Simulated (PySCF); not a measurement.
## Electronic structure of C6H7NOSi (SMILES CN[SiH2]C#CC#CC=O) in real space

Input

```
{"job": {"kind": "uv", "xc": "CAM-B3LYP", "basis": "def2-SVPD", "nstates": 8, "ntriplets": 3}, "charge": 0, "multiplicity": 1}
C     -3.571578     0.490248    -1.142208
N     -2.198466     0.373376    -0.717358
Si    -1.710795    -0.382585     0.743986
C      0.136806    -0.341402     0.622269
C      1.349862    -0.311169     0.575350
C      2.698657    -0.259514     0.500626
C      3.911361    -0.216094     0.427604
C      5.325080    -0.169727     0.329798
O      5.990704     0.820092     0.159727
H     -4.063612     1.381807    -0.736476
H     -3.625185     0.534839    -2.231914
H     -4.123444    -0.384582    -0.804857
H     -1.627631     1.120147    -1.085244
H     -2.215162    -1.757386     0.717913
H     -2.071968     0.285893     2.006710
H      5.787773    -1.174998     0.425112
```

Command:

```sh
OMP_NUM_THREADS=1 python probes_run.py task.json out
```

Geometry: GFN2-xTB.

The calculation used CAM-B3LYP/def2-SVPD, SCF density, gas phase (PySCF 2.14.0).

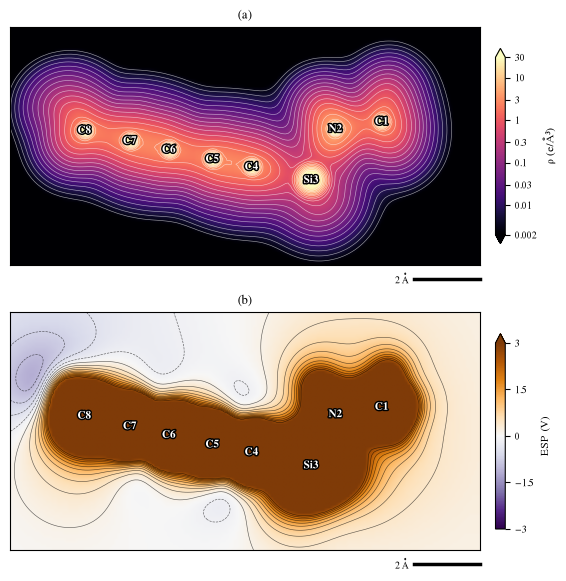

Figure 1. (a) electron density; (b) electrostatic potential on the plane of atoms N2, Si3 and C4.

Question: Interpret the plot.

Answer: The plane passes through C, N and Si nuclei. C–C (1.21 Å): ρ at the midpoint is about 2.7 e/Å³. C–N (1.44 Å): ρ at the midpoint is about 1.9 e/Å³. Si–N (1.72 Å): ρ is about 1.1 e/Å³ halfway. C–Si (1.85 Å): the density is about 0.94 e/Å³ at the midpoint. C–C (1.35 Å): ρ is about 2.1 e/Å³ halfway. In this plane, outside the dense part of the molecule, the potential is most negative (−1.2 V) near O9, which lies off the plane.

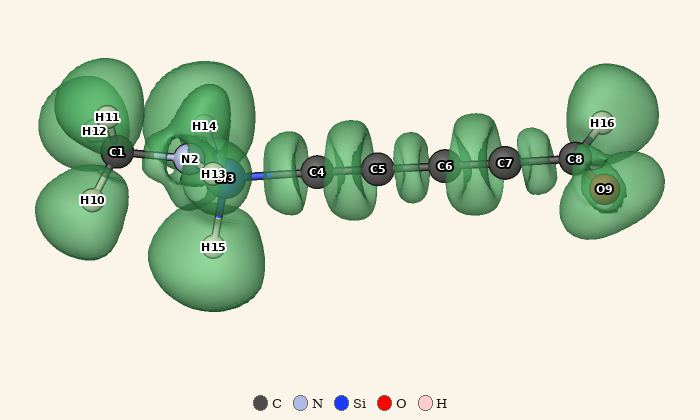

Figure 2. Isosurface of the electron localisation function at 0.75 (green), seen from one side. Only the valence region is drawn (cores and ρ < 0.01 e/Å³ removed).

Question: What do the ELF domains correspond to?

Answer: The surface consists of four regions between bonded C–C atoms (shared pairs), one region between bonded C–Si atoms (shared pairs), six regions around hydrogen nuclei, one region on O in which the atom's valence shell and bonds are merged and one joined region spread over several atoms (H, N), in which their bonds and any lone pairs are merged. Profiles from the grid: C–O (1.20 Å): the ELF peaks at about 0.85 between the atoms; a multiple bond. C–C (1.21 Å): the ELF peaks at about 0.90 between the atoms: a multiple bond.

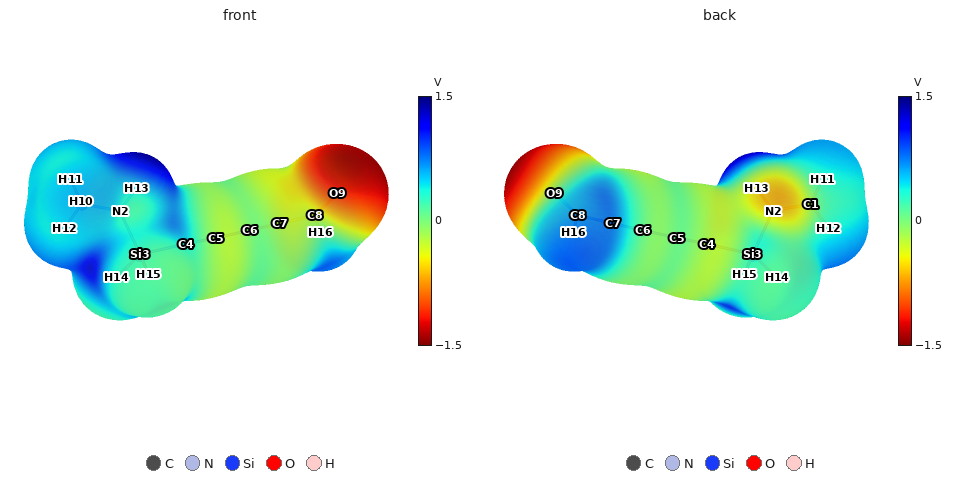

Figure 3. The molecular electrostatic potential painted on the density surface at 0.001 e/bohr³, seen from the front and from behind; red is negative and blue positive.

Question: Describe the electrostatic potential map.

Answer: The most negative region (about −1.4 V) lies over O9, the most positive (about +1.4 V) over H13. O9 is a likely acceptor of a hydrogen bond.

Question: How polar is the molecule by this calculation?

Answer: Its dipole moment is 3.94 D.

The TDDFT CAM-B3LYP/def2-SVPD run behind this (16 atoms in its input) took 91 s (wall time) on one thread of Arm Neoverse V1, with a peak memory of 1.2 GiB. The host was shared, so the time is rough.
